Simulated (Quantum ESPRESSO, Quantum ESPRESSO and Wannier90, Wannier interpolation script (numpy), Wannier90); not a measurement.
# Turning the moments of 2H RuFBr monolayer

Aim: see how the Hall vector of 2H RuFBr monolayer follows the direction of the moments.

Main program and level: Quantum ESPRESSO and Wannier90; PBE with U = 2 eV on Ru, plane waves, spinors with spin–orbit coupling; Wannier interpolation.

**1. The structure**

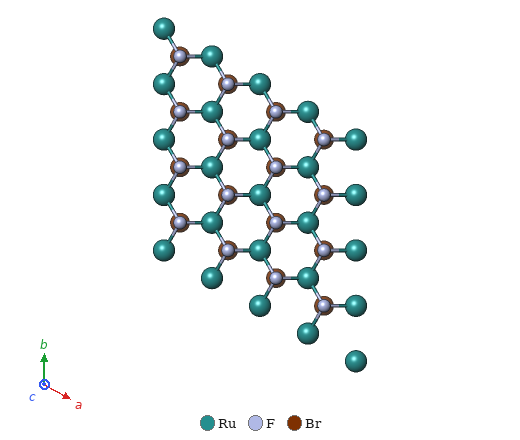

The cell as given, from above (ruthenium teal, fluorine light blue, bromine brown). 4×4×1 cells are drawn. Bonds to atoms that aren't drawn are left out. Some periodic images of atoms are drawn too.

The cell holds 3 atoms: 1 Ru, 1 F and 1 Br. Cell: a = 2.988 Å, b = 2.988 Å, c = 15.950 Å, α = 90.0°, β = 90.0°, γ = 120.0°. own sheet built from covalent radii, 13 A of vacuum; start for a relaxation. Vacuum lies along c.

 

**2. Coarse relaxation**

The built sheet is only a guess, so atoms and in-plane cell are relaxed first, cheaply: no spin–orbit coupling and a coarse mesh. The height of the cell is held.

File relax.in:

```
&control
  calculation = 'vc-relax', prefix = 'w', outdir = './tmp', pseudo_dir = './pseudo', forc_conv_thr = 2e-03, etot_conv_thr = 1e-5, nstep = 45
/
&system
  ibrav = 0, nat = 3, ntyp = 3
  ecutwfc = 76
  occupations = 'smearing', smearing = 'fd', degauss = 0.003675
  nspin = 2
  starting_magnetization(1) = 0.188
/
&electrons
  conv_thr = 1e-09, mixing_beta = 0.4, electron_maxstep = 100
/
&ions
/
&cell
  cell_dofree = '2Dxy', press_conv_thr = 2.0
/
CELL_PARAMETERS angstrom
 2.9875300000 0.0000000000 0.0000000000
 -1.4937650000 2.5872770000 0.0000000000
 0.0000000000 0.0000000000 15.9500000000
ATOMIC_SPECIES
 Ru 1.0 Ru.upf
 F 1.0 F.upf
 Br 1.0 Br.upf
ATOMIC_POSITIONS crystal
 Ru 0.0000000000 0.0000000000 0.5201315600
 F 0.3333333300 0.6666666700 0.5822796600
 Br 0.3333333300 0.6666666700 0.3975887800
K_POINTS automatic
 6 6 1 0 0 0
HUBBARD ortho-atomic
 U Ru-4d 2.0
```

On the command line:

```bash
OMP_NUM_THREADS=1 mpirun -n 4 pw.x -nk 4 -in relax.in > relax.out
```

Output:

```text
[excerpt: banner, timings and solver notes left out]
Program PWSCF v.7.5 starts
     bravais-lattice index     =            0
     lattice parameter (alat)  =       5.6456  a.u.
     unit-cell volume          =     831.9792 (a.u.)^3
     number of atoms/cell      =            3
     number of atomic types    =            3
     number of electrons       =        30.00
     number of Kohn-Sham states=           19
[...]
Called by h_psi:
                                        0.00s GPU  (    2338 calls)
     General routines
     Parallel routines
     Hubbard U routines
=------------------------------------------------------------------------------=
   JOB DONE.
=------------------------------------------------------------------------------=
=------------------------------------------------------------------------------=
   JOB DONE.
=------------------------------------------------------------------------------=
[key lines of the parts left out:]
!    total energy              =    -282.72761572 Ry
total magnetization       =     4.00 Bohr mag/cell
the Fermi energy is    -0.6128 ev
convergence has been achieved in  17 iterations
```

Wall time 97 s (4 MPI ranks of AMD EPYC 9R45, shared host); 6.4 min of CPU time.

Over 12 geometries the lattice constant goes from 2.988 to 3.308 Å and the thickness between the outer atoms from 2.95 to 3.15 Å; the total force ends at 0.0031 eV/Å.

**3. Relaxation**

A finer mesh and a tighter force limit carry the relaxation on; a new start also renews the basis for the changed cell.

File relax.in:

```
&control
  calculation = 'vc-relax', prefix = 'w', outdir = './tmp', pseudo_dir = './pseudo', forc_conv_thr = 4e-04, etot_conv_thr = 1e-5, nstep = 45
/
&system
  ibrav = 0, nat = 3, ntyp = 3
  ecutwfc = 76
  occupations = 'smearing', smearing = 'fd', degauss = 0.003675
  nspin = 2
  starting_magnetization(1) = 0.188
/
&electrons
  conv_thr = 1e-09, mixing_beta = 0.4, electron_maxstep = 100
/
&ions
/
&cell
  cell_dofree = '2Dxy', press_conv_thr = 0.5
/
CELL_PARAMETERS angstrom
 3.3081915106 0.0000000000 0.0000000000
 -1.6540957553 2.8649778887 0.0000000000
 0.0000000000 0.0000000000 15.9500000000
ATOMIC_SPECIES
 Ru 1.0 Ru.upf
 F 1.0 F.upf
 Br 1.0 Br.upf
ATOMIC_POSITIONS crystal
 Ru -0.0000000000 -0.0000000000 0.5126914191
 F 0.3333333333 0.6666666667 0.5924526941
 Br 0.3333333333 0.6666666667 0.3948558867
K_POINTS automatic
 8 8 1 0 0 0
HUBBARD ortho-atomic
 U Ru-4d 2.0
```

Output:

```text
[excerpt: banner, timings and solver notes left out]
[banner, memory and clock lines left out]
     bravais-lattice index     =            0
     lattice parameter (alat)  =       6.2516  a.u.
     unit-cell volume          =    1020.1621 (a.u.)^3
     number of atoms/cell      =            3
     number of atomic types    =            3
     number of electrons       =        30.00
[...]
total   stress  (Ry/bohr**3)                   (kbar)     P=        1.88
   0.00002383  -0.00000000   0.00000000            3.51       -0.00        0.00
  -0.00000000   0.00002383   0.00000000           -0.00        3.51        0.00
   0.00000000   0.00000000  -0.00000929            0.00        0.00       -1.37
     XML data file, charge density, pseudopotentials, collected wavefunctions
                                        0.00s GPU  (    2776 calls)
     Hubbard U routines
     Hubbard U routines
[key lines of the parts left out:]
!    total energy              =    -282.73459217 Ry
total magnetization       =     4.00 Bohr mag/cell
the Fermi energy is    -1.3661 ev
convergence has been achieved in  17 iterations
```

Wall time 1.8 min (4 MPI ranks).

Over 12 geometries the lattice constant goes from 3.308 to 3.465 Å and the thickness between the outer atoms from 3.15 to 3.02 Å; the total force ends at 0.009 eV/Å.

**4. The state with spin–orbit coupling, Quantum ESPRESSO**

Without spin–orbit coupling the anomalous Hall conductivity of a collinear magnet vanishes, so the run uses two-component states. It also sets the energy scale for the windows of the Wannier step. With the coupling on, the direction of the moments lowers the symmetry and decides which components may be finite.

Starting order: parallel moments, majority spin along (0.00, 0.00, 1.00).

File scf.in:

```
&control
  calculation = 'scf', prefix = 'w', outdir = './tmp', pseudo_dir = './pseudo'
/
&system
  ibrav = 0, nat = 3, ntyp = 3
  ecutwfc = 71
  occupations = 'smearing', smearing = 'fd', degauss = 0.003675
  nbnd = 39
  noncolin = .true., lspinorb = .true.
  starting_magnetization(1) = 0.188, angle1(1) = 0.0000, angle2(1) = 0.0000
/
&electrons
  conv_thr = 1e-09, mixing_beta = 0.4, mixing_mode = 'plain', electron_maxstep = 100
/
CELL_PARAMETERS angstrom
 3.46534661 0.00000000 0.00000000
 -1.73267331 3.00107820 0.00000000
 0.00000000 0.00000000 15.95000000
ATOMIC_SPECIES
 Ru 1.0 Ru.upf
 F 1.0 F.upf
 Br 1.0 Br.upf
ATOMIC_POSITIONS crystal
 Ru -0.00000000 -0.00000000 0.51304213
 F 0.33333333 0.66666667 0.58800549
 Br 0.33333333 0.66666667 0.39895238
K_POINTS automatic
 7 7 1 0 0 0
HUBBARD ortho-atomic
 U Ru-4d 2.0
```

On the command line:

```bash
OMP_NUM_THREADS=1 mpirun -n 4 pw.x -nk 4 -in scf.in > scf.out
```

Output:

```text
[excerpt: banner, timings and solver notes left out]
[banner, memory and clock lines left out]
     bravais-lattice index     =            0
     lattice parameter (alat)  =       6.5486  a.u.
     unit-cell volume          =    1119.3896 (a.u.)^3
     number of atoms/cell      =            3
     number of atomic types    =            3
     number of electrons       =        30.00
[...]
Note: The following floating-point exceptions are signalling: IEEE_UNDERFLOW_FLAG IEEE_DENORMAL
Note: The following floating-point exceptions are signalling: IEEE_UNDERFLOW_FLAG IEEE_DENORMAL
Note: The following floating-point exceptions are signalling: IEEE_UNDERFLOW_FLAG IEEE_DENORMAL
Note: The following floating-point exceptions are signalling: IEEE_UNDERFLOW_FLAG IEEE_DENORMAL
Note: The following floating-point exceptions are signalling: IEEE_UNDERFLOW_FLAG IEEE_DENORMAL
[key lines of the parts left out:]
total magnetization       =    -0.00     0.00     3.97 Bohr mag/cell
!    total energy              =    -282.72608288 Ry
the Fermi energy is    -1.3336 ev
convergence has been achieved in  19 iterations
```

Run time: 34 s. Hardware: 4 MPI ranks; 2.2 min of CPU time.

This step gave:

```yaml
fermi_energy: -1.334 eV
magnetization: 0, 0, 3.97 μB
absolute_magnetization: 3.98 μB
```

The run ends ferromagnetic, in the typed pattern.

**5. Non-self-consistent run**

This interface needs every point of a uniform mesh, without symmetry, and many empty states for the outer window.

File nscf.in:

```
&control
  calculation = 'nscf', prefix = 'w', outdir = './tmp', pseudo_dir = './pseudo', verbosity = 'low'
/
&system
  ibrav = 0, nat = 3, ntyp = 3
  ecutwfc = 71
  occupations = 'smearing', smearing = 'fd', degauss = 0.003675
  nbnd = 102
  noncolin = .true., lspinorb = .true.
  starting_magnetization(1) = 0.188, angle1(1) = 0.0000, angle2(1) = 0.0000
  nosym = .true., noinv = .true.
/
&electrons
  conv_thr = 1e-09, mixing_beta = 0.4, mixing_mode = 'plain', electron_maxstep = 100, diago_full_acc = .true.
/
CELL_PARAMETERS angstrom
 3.46534661 0.00000000 0.00000000
 -1.73267331 3.00107820 0.00000000
 0.00000000 0.00000000 15.95000000
ATOMIC_SPECIES
 Ru 1.0 Ru.upf
 F 1.0 F.upf
 Br 1.0 Br.upf
ATOMIC_POSITIONS crystal
 Ru -0.00000000 -0.00000000 0.51304213
 F 0.33333333 0.66666667 0.58800549
 Br 0.33333333 0.66666667 0.39895238
K_POINTS crystal
25
 0.0000000000 0.0000000000 0.0000000000 0.04000000
 0.0000000000 0.2000000000 0.0000000000 0.04000000
 0.0000000000 0.4000000000 0.0000000000 0.04000000
 ... (the rest of the uniform mesh)
HUBBARD ortho-atomic
 U Ru-4d 2.0
```

On the command line:

```bash
OMP_NUM_THREADS=1 mpirun -n 4 pw.x -nk 4 -in nscf.in > nscf.out
```

Output:

```text
[excerpt: banner, timings and solver notes left out]
[banner, memory and clock lines left out]
     bravais-lattice index     =            0
     lattice parameter (alat)  =       6.5486  a.u.
     unit-cell volume          =    1119.3896 (a.u.)^3
     number of atoms/cell      =            3
     number of atomic types    =            3
     number of electrons       =        30.00
     number of Kohn-Sham states=          102
     kinetic-energy cutoff     =      71.0000  Ry
     charge density cutoff     =     284.0000  Ry
[...]
0.00s GPU  (     558 calls)
     Hubbard U routines
Note: The following floating-point exceptions are signalling: IEEE_DENORMAL
Note: The following floating-point exceptions are signalling: IEEE_DENORMAL
Note: The following floating-point exceptions are signalling: IEEE_DENORMAL
Note: The following floating-point exceptions are signalling: IEEE_DENORMAL
Note: The following floating-point exceptions are signalling: IEEE_DENORMAL
Note: The following floating-point exceptions are signalling: IEEE_DENORMAL
Note: The following floating-point exceptions are signalling: IEEE_DENORMAL
[key lines of the parts left out:]
the Fermi energy is    -1.2880 ev
```

Run time: 2.1 min. Hardware: 4 MPI ranks.

**6. The interface to Wannier90**

Overlaps between neighbouring points give spreads and the position operator; the spin matrices serve the spin current.

File pw2wan.in:

```
&inputpp
  outdir = './tmp', prefix = 'w', seedname = 'w'
  write_mmn = .true., write_amn = .true., write_spn = .true., spn_formatted = .true.
/
```

On the command line:

```bash
OMP_NUM_THREADS=1 mpirun -n 4 pw2wannier90.x -in pw2wan.in > pw2wannier90.out
```

Output:

```text
[excerpt: banner, timings and solver notes left out]
[banner, memory and clock lines left out]
     Reading nscf_save data
     ./tmp/w.save/
     IMPORTANT: XC functional enforced from input :
     Exchange-correlation= PBE
                           (   1   4   3   4   0   0   0)
     Any further DFT definition will be discarded
     Please, verify this is what you really want
     Reading collected, re-writing distributed wavefunctions
      Spin CASE ( non-collinear )
  Wannier mode is: standalone
  -----------------
  *** Reading nnkp
  -----------------
[...]
0.000000    0.000000    2.361376  2  1  1    1.000000
[... cut ...]
  *** Compute  A projections
  Number of local k points =       25
  AMN calculated
  ---------------
  *** Compute  M
  ---------------
  Number of local k points =       25
  MMN calculated
  ------------------
  *** Compute  Spin
  ------------------
  Number of local k points =       25
  SPIN calculated
  *** Orbital terms are not computed
  *** SHC terms are not computed
  ----------------
  *** Write bands
  ----------------
  *** Plot info is not printed
  *** Parity info is not printed
  ------------
  *** Stop pp
  ------------
     Internal routines:
     Internal routines:
```

The job ended after 18 s (4 MPI ranks; 73 s of CPU time).

**7. Wannier90**

The subspace is chosen for smoothness across the zone with the frozen states kept; with no localisation steps the functions are the projections of the trial orbitals on that subspace.

File w.win:

```
num_wann = 28
num_bands = 94
exclude_bands = 1-8
dis_win_max = 21.29
dis_froz_max = 1.88
dis_num_iter = 40
dis_conv_tol = 1e-7
dis_mix_ratio = 0.8
num_iter = 0
conv_tol = 1e-6
conv_window = 4
num_print_cycles = 50
guiding_centres = true
spinors = true
spn_formatted = true
write_u_matrices = true
begin projections
f=-0.000000,-0.000000,0.513042:s;d
f=0.333333,0.666667,0.588005:s;p
f=0.333333,0.666667,0.398952:s;p
end projections
begin unit_cell_cart
ang
 3.46534661 0.00000000 0.00000000
 -1.73267331 3.00107820 0.00000000
 0.00000000 0.00000000 15.95000000
end unit_cell_cart
begin atoms_frac
Ru -0.00000000 -0.00000000 0.51304213
F 0.33333333 0.66666667 0.58800549
Br 0.33333333 0.66666667 0.39895238
end atoms_frac
mp_grid = 5 5 1
begin kpoints
 0.0000000000 0.0000000000 0.0000000000
 0.0000000000 0.2000000000 0.0000000000
 0.0000000000 0.4000000000 0.0000000000
 ... (the rest of the uniform mesh)
end kpoints
```

On the command line:

```bash
OMP_NUM_THREADS=1 mpirun -n 4 wannier90.x w > wannier90.out
```

Output:

```text
[excerpt: banners, tables of k-points and intermediate centres left out]
                                    SYSTEM
                                    ------
                              Lattice Vectors (Ang)
                    a_1     3.465347   0.000000   0.000000
                    a_2    -1.732673   3.001078   0.000000
                    a_3     0.000000   0.000000  15.950000
                   Unit Cell Volume:     165.87643  (Ang^3)
                        Reciprocal-Space Vectors (Ang^-1)
                    b_1     1.813148   1.046821  -0.000000
[...]
 All done: wannier90 exiting
```

Wannier90's subspace iteration was stopped at its cap, which is common practice; the check of the interpolation is the first test of the model.

Read from the output:

- gauge-invariant spread: 23.82 Å²
- diagonal spread: 0.03957 Å²
- off-diagonal spread: 6.905 Å²
- total spread: 30.77 Å²

Interpolated by postw90 (geninterp) along a path through the zone, the model misses the run's bands near the Fermi energy by 9.5 meV r.m.s. (38 meV at most).

(Part 1 of 2 ends here.)

[Logs and program files are shortened in this print: banners, set-up blocks, solver, clock and traceback lines can be left out without a mark of their own.]

[Logs are printed without paths, hosts, clocks, repeated set-up lines and the standing remarks that a program may print on its own settings, such as how far it seeks lower states.]

[Hosts, paths, dates, database ids (printed as entryN), source tags and the programs' standing remarks are cut or masked in the printed files.]

[Where a cell is said to come from a database of computed structures, the database is the Materials Project.]

[Lattice constants of own cells that a recipe calls measured were typed without a cited source.]
